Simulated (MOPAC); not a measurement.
**C3H8Si2 (SMILES C[SiH2]C1=C[SiH2]1) at PM7 (COSMO chloroform)**

Aim: the adiabatic electron affinity of C3H8Si2 at PM7 (COSMO chloroform), from 2 runs. Input form: an ASE script.

The calculation is run with MOPAC 23.2.5.

6 further runs of the same task are left out: 2 that didn't finish, 4 set aside as unsound or not needed.

### Step 1. The system as given

C3H8Si2: 13 atoms, total charge 0, spin state singlet. SMILES: `C[SiH2]C1=C[SiH2]1`. Geometry: a rough force-field guess. This is one conformer, not always the lowest. The run starts from this shape.

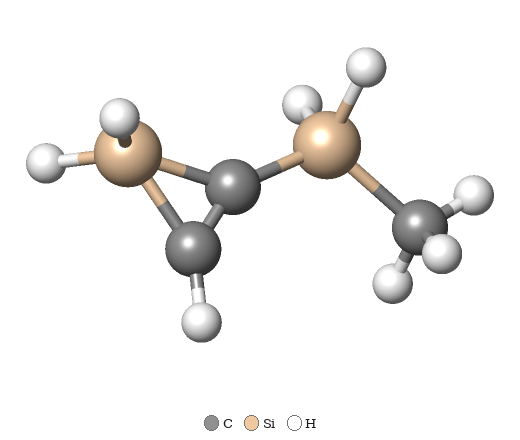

The structure, seen from a chosen angle (carbon grey, silicon light orange, hydrogen white).

### Step 2. A structure relaxation at PM7 (COSMO chloroform)

File mol.xyz:

```xyz
13

C      0.601800    -1.956500     1.068100
Si     0.948900    -0.199400     0.501900
C     -0.322000     0.581500    -0.391600
C     -1.414600     0.545200    -0.893200
Si    -0.665800     2.073600    -1.202100
H      0.343000    -2.550100     0.203200
H     -0.297000    -1.922300     1.714700
H      1.426600    -2.332400     1.605800
H      2.195700    -0.225700    -0.270100
H      1.304400     0.614000     1.720000
H     -2.349400    -0.100800    -0.974500
H     -1.326400     3.176000    -0.422400
H     -0.424800     2.262100    -2.645000
```

File job.py:

```python
from ase.calculators.mopac import MOPAC
from ase.optimize import BFGS
from ase.io import read

atoms = read("mol.xyz")
mopac = MOPAC(label="job", method="PM7", task="1SCF GRADIENTS EPS=4.71 AUX(PRECISION=6) THREADS=1")
atoms.calc = mopac
opt = BFGS(atoms, trajectory="opt.traj")
done = opt.run(fmax=0.05, steps=80)
print("converged:", done)
energy = atoms.get_potential_energy()
print(f"heat of formation: {energy:.6f} eV")
print("forces (eV/A):")
for sym, f in zip(atoms.get_chemical_symbols(), atoms.get_forces()):
    print(f"{sym:2s} {f[0]:10.5f} {f[1]:10.5f} {f[2]:10.5f}")
homo, lumo = mopac.get_homo_lumo_levels()
print(f"HOMO {homo:.3f} eV, LUMO {lumo:.3f} eV, gap {lumo - homo:.3f} eV")
print("final positions (A):")
for atom in atoms:
    print(f"{atom.symbol:2s} {atom.x:11.6f} {atom.y:11.6f} {atom.z:11.6f}")
```

On the command line:

```sh
export ASE_MOPAC_COMMAND="mopac PREFIX.mop > /dev/null 2>&1"
python job.py
```

Log:

```text
Step          Energy          fmax
BFGS:    0         2.409488       13.611940
BFGS:    1         2.730161       11.969149
BFGS:    2         1.045582        5.458190
BFGS:    3         1.443908       10.733521
BFGS:    4         0.737417        2.139158
BFGS:    5         0.678628        0.823141
BFGS:    6         0.642346        4.160766
BFGS:    7         0.583037        0.439054
BFGS:    8         0.575250        0.261347
BFGS:    9         0.563519        0.578314
BFGS:   10         0.553752        0.564729
BFGS:   11         0.545406        0.298555
BFGS:   12         0.541802        0.125941
BFGS:   13         0.540024        0.170553
BFGS:   14         0.538953        0.144983
BFGS:   15         0.538285        0.078524
BFGS:   16         0.537940        0.053099
BFGS:   17         0.537845        0.042365
converged: True
heat of formation: 0.537845 eV
forces (eV/A):
C    -0.00710    0.00715   -0.00418
Si    0.00521    0.00398    0.00622
C    -0.02198    0.03088   -0.01526
C     0.03707   -0.00620    0.01955
Si    0.01115    0.01450    0.00390
H    -0.00297   -0.01562   -0.00008
H    -0.00974   -0.00977    0.00009
H    -0.00448   -0.00443   -0.00368
H    -0.00277    0.00309   -0.00762
H     0.00420    0.00378   -0.00510
H    -0.00045   -0.01847    0.01137
H    -0.01135   -0.00418   -0.01610
H     0.00320   -0.00472    0.01088
HOMO -9.726 eV, LUMO 0.105 eV, gap 9.831 eV
final positions (A):
C     0.596375   -1.915397    1.068804
Si    1.041885   -0.198788    0.548376
C    -0.297644    0.560500   -0.378749
C    -1.524284    0.443454   -0.861545
Si   -0.842276    2.090528   -1.264705
H     0.362026   -2.561208    0.199949
H    -0.293844   -1.929166    1.727654
H     1.412284   -2.415049    1.627017
H     2.249079   -0.241121   -0.269824
H     1.327896    0.601382    1.734818
H    -2.397199   -0.157324   -0.986370
H    -1.239447    3.275249   -0.535621
H    -0.374454    2.412141   -2.595002
```

The calculator wrote job.mop:

```
PM7 1SCF GRADIENTS EPS=4.71 AUX(PRECISION=6) THREADS=1 DISP RELSCF=0.0001 
Title: ASE calculation

 C  0.5963754641212132 1 -1.9153965232036996 1 1.0688035820706998 1
 Si 1.0418846482008701 1 -0.1987884459891012 1 0.5483760315824606 1
 C  -0.29764363634105007 1 0.5605001832335234 1 -0.37874949484975856 1
 C  -1.524283666358419 1 0.4434543569013334 1 -0.8615452200104564 1
 Si -0.8422756326391814 1 2.0905279718711394 1 -1.2647054708141607 1
 H  0.36202648803593657 1 -2.5612082950600263 1 0.1999493890079812 1
 H  -0.29384377352045987 1 -1.929166361809521 1 1.7276543375715783 1
 H  1.4122841278018055 1 -2.415049160273517 1 1.6270165087501944 1
 H  2.249079281936258 1 -0.24112143818093948 1 -0.2698236546482786 1
 H  1.3278962758940127 1 0.6013816151213024 1 1.7348177612939124 1
 H  -2.3971988825535586 1 -0.1573235738293583 1 -0.9863704433332965 1
 H  -1.239446722942252 1 3.2752490619014476 1 -0.5356211587713217 1
 H  -0.37445397479682085 1 2.4121406601523776 1 -2.595002143941851 1
```

Run time: 2 s. Hardware: 1 thread of Arm Neoverse N1, shared host.

Steps, from the record of the run:

| step | energy from the first frame kept (eV) | largest force (eV/Å) |
| --- | --- | --- |
| 0 | 0.0000 | 13.6119 |
| 1 | 0.3207 | 11.9691 |
| 2 | -1.3639 | 5.4582 |
| 3 | -0.9656 | 10.7335 |
| 4 | -1.6721 | 2.1392 |
| 5 | -1.7309 | 0.8231 |
| 6 | -1.7671 | 4.1608 |
| 7 | -1.8265 | 0.4391 |
| 8 | -1.8342 | 0.2613 |
| 9 | -1.8460 | 0.5783 |
| 10 | -1.8557 | 0.5647 |
| 11 | -1.8641 | 0.2986 |
| 12 | -1.8677 | 0.1259 |
| 13 | -1.8695 | 0.1706 |
| 14 | -1.8705 | 0.1450 |
| 15 | -1.8712 | 0.0785 |
| 16 | -1.8715 | 0.0531 |
| 17 | -1.8716 | 0.0424 |

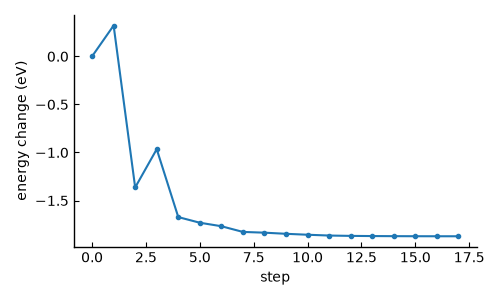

Energy along the run.

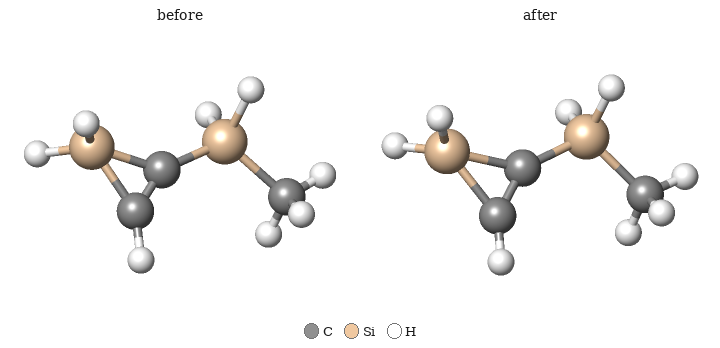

Before and after, at one scale.

After the run. Bond lengths: C1–Si2 1.848 Å, Si2–C3 1.797 Å, C3–C4 1.323 Å, C3–Si5 1.850 Å, C4–Si5 1.828 Å, C1–H6 1.108 Å, C1–H7 1.108 Å, C1–H8 1.108 Å, Si2–H9 1.459 Å, Si2–H10 1.459 Å, C4–H11 1.067 Å, Si5–H12 1.447 Å, Si5–H13 1.446 Å. Some angles: C1–Si2–C3 111.0°, Si2–C3–C4 147.3°, Si2–C3–Si5 144.7°, C4–C3–Si5 68.0°, C3–C4–Si5 69.8°, C3–Si5–C4 42.2°, C1–Si2–H9 109.3°, C1–Si2–H10 109.1°, C3–Si2–H9 109.9°, C3–Si2–H10 109.5°.

### Step 3. The doublet anion, same level

File run.py:

```python
from ase.calculators.mopac import MOPAC
from ase.optimize import BFGS
from ase import Atoms

atoms = Atoms(
    ['C', 'Si', 'C', 'C', 'Si', 'H', 'H', 'H', 'H', 'H', 'H', 'H', 'H'],
    positions=[
        [0.601800, -1.956500, 1.068100],
        [0.948900, -0.199400, 0.501900],
        [-0.322000, 0.581500, -0.391600],
        [-1.414600, 0.545200, -0.893200],
        [-0.665800, 2.073600, -1.202100],
        [0.343000, -2.550100, 0.203200],
        [-0.297000, -1.922300, 1.714700],
        [1.426600, -2.332400, 1.605800],
        [2.195700, -0.225700, -0.270100],
        [1.304400, 0.614000, 1.720000],
        [-2.349400, -0.100800, -0.974500],
        [-1.326400, 3.176000, -0.422400],
        [-0.424800, 2.262100, -2.645000],
    ],
)
calc = MOPAC(label="job", method="PM7", task="1SCF GRADIENTS EPS=4.71 AUX(PRECISION=6) THREADS=1 UHF DOUBLET", charge=-1)
atoms.calc = calc
opt = BFGS(atoms, trajectory="opt.traj")
done = opt.run(fmax=0.05, steps=80)
print("converged:", done)
epot = atoms.get_potential_energy()
print(f"heat of formation: {epot:.6f} eV")
print("forces (eV/A):")
for sym, f in zip(atoms.get_chemical_symbols(), atoms.get_forces()):
    print(f"{sym:2s} {f[0]:10.5f} {f[1]:10.5f} {f[2]:10.5f}")
print("dipole (e A):", atoms.get_dipole_moment().round(4))
print("heat of formation (kcal/mol): %.4f" % (calc.get_final_heat_of_formation() / 0.0433641153))
print("final positions (A):")
for atom in atoms:
    print(f"{atom.symbol:2s} {atom.x:11.6f} {atom.y:11.6f} {atom.z:11.6f}")
```

On the command line:

```sh
export ASE_MOPAC_COMMAND="mopac PREFIX.mop > /dev/null 2>&1"
python run.py
```

Log:

```text
Step          Energy          fmax
BFGS:    0         0.424825       16.710417
BFGS:    1        -0.001122       10.297620
BFGS:    2        -1.256781        4.918307
BFGS:    3        -1.317769       12.355015
BFGS:    4        -1.527376        2.674991
BFGS:    5        -1.609830        1.761777
BFGS:    6        -1.725834        1.804704
BFGS:    7        -1.744495        0.940634
BFGS:    8        -1.784543        0.313074
BFGS:    9        -1.790806        0.321759
BFGS:   10        -1.805239        0.559800
BFGS:   11        -1.810350        0.399871
BFGS:   12        -1.814651        0.132410
BFGS:   13        -1.815529        0.082332
BFGS:   14        -1.816001        0.084175
BFGS:   15        -1.815890        0.039123
converged: True
heat of formation: -1.815890 eV
forces (eV/A):
C     0.00184   -0.00306   -0.00317
Si    0.00647   -0.02571    0.01184
C     0.03607    0.01062    0.01079
C    -0.01424    0.00485   -0.00331
Si   -0.01231   -0.01854    0.00412
H     0.00560   -0.00374   -0.00463
H     0.00471    0.00865    0.00051
H    -0.00596   -0.00299    0.00046
H    -0.01250    0.01526    0.01748
H    -0.00173    0.00112   -0.03847
H    -0.02457    0.00098   -0.00456
H    -0.00037    0.00694    0.01281
H     0.01698    0.00562   -0.00388
dipole (e A): [ 0.5236 -0.8703  0.6429]
heat of formation (kcal/mol): -41.8754
final positions (A):
C     0.599502   -1.908886    1.069210
Si    1.020292   -0.166568    0.526427
C    -0.290438    0.524229   -0.383104
C    -1.534885    0.411018   -0.872876
Si   -0.838240    2.064882   -1.253166
H     0.362719   -2.544188    0.197558
H    -0.291304   -1.916896    1.721531
H     1.421411   -2.392441    1.621097
H     2.269100   -0.254008   -0.231482
H     1.359739    0.573662    1.742454
H    -2.433854   -0.097773   -1.006467
H    -1.239335    3.255262   -0.536002
H    -0.384306    2.416907   -2.580380
```

The calculator wrote job.mop:

```
PM7 1SCF GRADIENTS EPS=4.71 AUX(PRECISION=6) THREADS=1 UHF DOUBLET DISP RELSCF=0.0001 CHARGE=-1 
Title: ASE calculation

 C  0.5995016292937068 1 -1.908885511839021 1 1.0692097370040767 1
 Si 1.020291909594933 1 -0.16656835485213037 1 0.526426768884827 1
 C  -0.29043783266053896 1 0.5242290146136876 1 -0.3831036711869546 1
 C  -1.534885423418877 1 0.4110177709838164 1 -0.8728756876172714 1
 Si -0.838240232850677 1 2.0648824997139723 1 -1.253166110803074 1
 H  0.36271867344325925 1 -2.544188069017167 1 0.19755800614472302 1
 H  -0.2913039293624977 1 -1.9168964772918158 1 1.721530919098505 1
 H  1.4214111556421603 1 -2.3924409358158747 1 1.621096993858288 1
 H  2.269099946882264 1 -0.25400793427735846 1 -0.2314817322258834 1
 H  1.3597389575087915 1 0.5736619126371669 1 1.7424540983422498 1
 H  -2.433854037275071 1 -0.09777323854058159 1 -1.0064670335058323 1
 H  -1.239335105159106 1 3.255262029427716 1 -0.5360021186230112 1
 H  -0.3843057135264108 1 2.4169073425417973 1 -2.580380155315584 1
```

Run time: 3.3 s. Hardware: 1 thread of Arm Neoverse N1, shared host.

The path in brief:

| step | energy from the first frame kept (eV) | largest force (eV/Å) |
| --- | --- | --- |
| 0 | 0.0000 | 16.7104 |
| 1 | -0.4259 | 10.2976 |
| 2 | -1.6816 | 4.9183 |
| 3 | -1.7426 | 12.3550 |
| 4 | -1.9522 | 2.6750 |
| 5 | -2.0347 | 1.7618 |
| 6 | -2.1507 | 1.8047 |
| 7 | -2.1693 | 0.9406 |
| 8 | -2.2094 | 0.3131 |
| 9 | -2.2156 | 0.3218 |
| 10 | -2.2301 | 0.5598 |
| 11 | -2.2352 | 0.3999 |
| 12 | -2.2395 | 0.1324 |
| 13 | -2.2404 | 0.0823 |
| 14 | -2.2408 | 0.0842 |
| 15 | -2.2407 | 0.0391 |

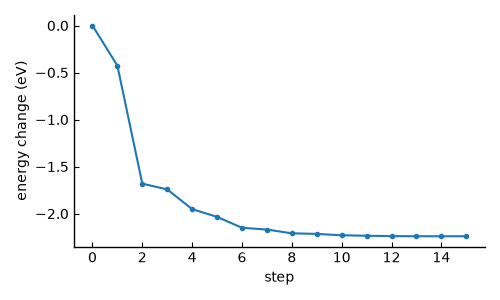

Energy along the run.

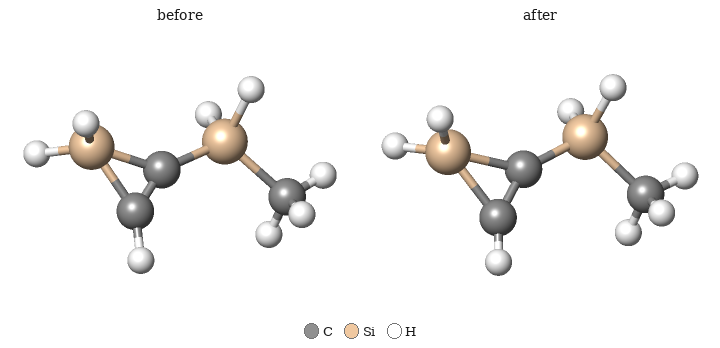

Before and after, at one scale.

After the run. Bond lengths: C1–Si2 1.873 Å, Si2–C3 1.739 Å, C3–C4 1.342 Å, C3–Si5 1.852 Å, C4–Si5 1.834 Å, C1–H6 1.104 Å, C1–H7 1.104 Å, C1–H8 1.102 Å, Si2–H9 1.463 Å, Si2–H10 1.464 Å, C4–H11 1.042 Å, Si5–H12 1.446 Å, Si5–H13 1.446 Å. Some angles: C1–Si2–C3 110.6°, Si2–C3–C4 148.9°, Si2–C3–Si5 143.1°, C4–C3–Si5 67.9°, C3–C4–Si5 69.4°, C3–Si5–C4 42.7°, C1–Si2–H9 106.6°, C1–Si2–H10 106.4°, C3–Si2–H9 113.3°, C3–Si2–H10 114.1°.

### Step 4. Results

Level: PM7 (COSMO chloroform).

| quantity | value |
| --- | --- |
| singlet C3H8Si2: total energy at the end | -24.94391 Eh |
| singlet C3H8Si2: dipole moment | 2.67 D |
| singlet C3H8Si2: HOMO energy | -9.73 eV |
| singlet C3H8Si2: LUMO energy | 0.10 eV |
| singlet C3H8Si2: HOMO–LUMO gap | 9.83 eV |
| singlet C3H8Si2: dispersion energy | -2.09 kJ/mol |
| singlet C3H8Si2: heat of formation | 12.4 kcal/mol |
| doublet anion: total energy at the end | -25.03034 Eh |
| doublet anion: HOMO energy (over α and β) | -4.99 eV |
| doublet anion: dispersion energy | -2.06 kJ/mol |
| doublet anion: heat of formation | -41.9 kcal/mol |
| doublet anion: ⟨S²⟩ | 0.754 |
| adiabatic electron affinity (to the doublet anion, no zero-point term) | 2.354 eV |

What this shows: The adiabatic electron affinity (to the doublet anion, no zero-point term) is 2.35 eV (227 kJ/mol). The optimisation (singlet C3H8Si2) took 17 steps and changed the energy by -1.872 eV. The optimisation (doublet anion) took 15 steps and changed the energy by -2.241 eV.
